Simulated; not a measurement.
```sh
dft run in.yaml --threads 8 --pin off --events-out ev --progress --plain --max-ram 19148MiB
```

```yaml
crystal:
  periodic: [false, false, false]
  atoms:
    - {symbol: Si, position_ang: [-0.353307, -0.258770, 1.401872]}
    - {symbol: N, position_ang: [0.493153, -1.394354, 0.442010]}
    - {symbol: H, position_ang: [-1.668552, -0.922015, 1.641133]}
    - {symbol: H, position_ang: [-0.617251, 1.077226, 0.792343]}
    - {symbol: N, position_ang: [0.597594, 0.111130, 2.775300]}
    - {symbol: H, position_ang: [-0.029602, 0.190379, -1.899067]}
    - {symbol: C, position_ang: [-0.259215, 0.851742, -2.734445]}
    - {symbol: H, position_ang: [1.420027, -1.215535, 0.093052]}
    - {symbol: H, position_ang: [0.001293, -2.076160, -0.109819]}
    - {symbol: H, position_ang: [0.533997, 1.015125, 3.212038]}
    - {symbol: H, position_ang: [0.892473, -0.602157, 3.421511]}
    - {symbol: H, position_ang: [0.003553, 0.365429, -3.673999]}
    - {symbol: H, position_ang: [-1.324305, 1.082550, -2.730262]}
    - {symbol: H, position_ang: [0.310042, 1.775409, -2.631568]}
basis:
  gaussian: {orbitals: def2-TZVPP}
hamiltonian: {xc: {name: BHLYP}, dispersion: d4}
```

Describe the molecule in this file.

The species is CH₁₀N₂Si. Judged by distances it falls into 2 fragments: H6N2Si, CH4. The point group is C1. Coordination, clear cases only: 1 Si tetrahedral; 1 C tetrahedral.

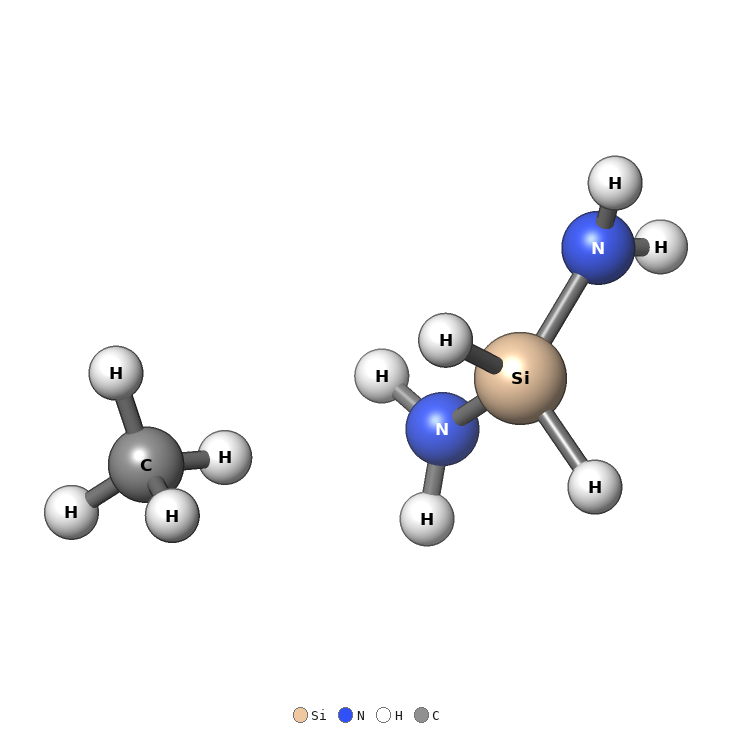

Cost: the BHLYP-D4/def2-TZVPP run behind this (14 atoms in its input) needed 1.4 s of wall time on 8 threads of Arm Neoverse V1. The host was shared, and the program was a development build.
